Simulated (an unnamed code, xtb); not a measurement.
# Ligand exchange: C3H8AlF + KOH → C3H9AlO + KF

Species: C3H8AlF `C[CH2][Al]([CH3])[F]`, singlet; KOH `[OH][K]`, singlet; C3H9AlO `C[CH2][Al]([CH3])[OH]`, singlet; KF, singlet. The partners trade F for OH: Al–F and K–OH bonds give way to Al–OH and K–F.

Shapes, held fixed at every level: PBE0-D4/def2-TZVP. Flexible molecules stand in one conformer, not always the lowest. Programs: unnamed code, xtb 6.7.1. Electronic energies: no zero-point or thermal term.

| level | kind | ΔE (kJ/mol) | less CCSD(T)/def2-TZVPP |
| --- | --- | --- | --- |
| GFN0-xTB | semi-empirical | +48.7 | +68.1 |
| HF/def2-SVP | Hartree–Fock | -22.3 | -2.9 |
| HF/def2-TZVPP | Hartree–Fock | -23.4 | -4.0 |
| SPW92/def2-TZVPP | LDA | -24.9 | -5.5 |
| B3LYP-D4/def2-TZVPP | global hybrid | -24.9 | -5.5 |
| PBE0-D4/def2-TZVPP | global hybrid | -25.9 | -6.5 |
| wB97M-V/def2-TZVPP | range-separated hybrid | -22.2 | -2.8 |
| CCSD/def2-TZVPP | coupled cluster or CI | -19.5 | -0.1 |
| CCSD(T)/def2-TZVPP | coupled cluster or CI | -19.4 | 0.0 |

The highest level, CCSD(T)/def2-TZVPP, gives ΔE = -19.4 kJ/mol; the levels span -25.9 to +48.7. They disagree on the sign: 1 of 9 are positive. GFN0-xTB strays far from the other rows. The column of differences is taken from that level and isn't an error. No measured value is set beside it here. Correlated rows may include outer-core shells of K, which these sets cover unevenly.

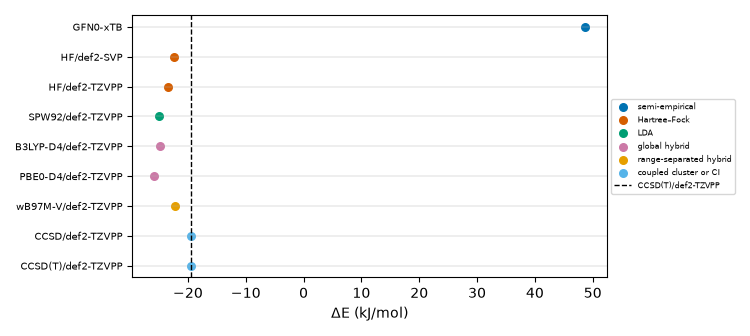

The values of the table, level by level.

Run times: CCSD(T)/def2-TZVPP single point in the unnamed code (3 runs, 3 to 14 atoms), 1.5 s to 4.1 min each on 2 to 4 threads. Each time covers all that its run computed. Some hosts were shared, and the unnamed code was a development build.
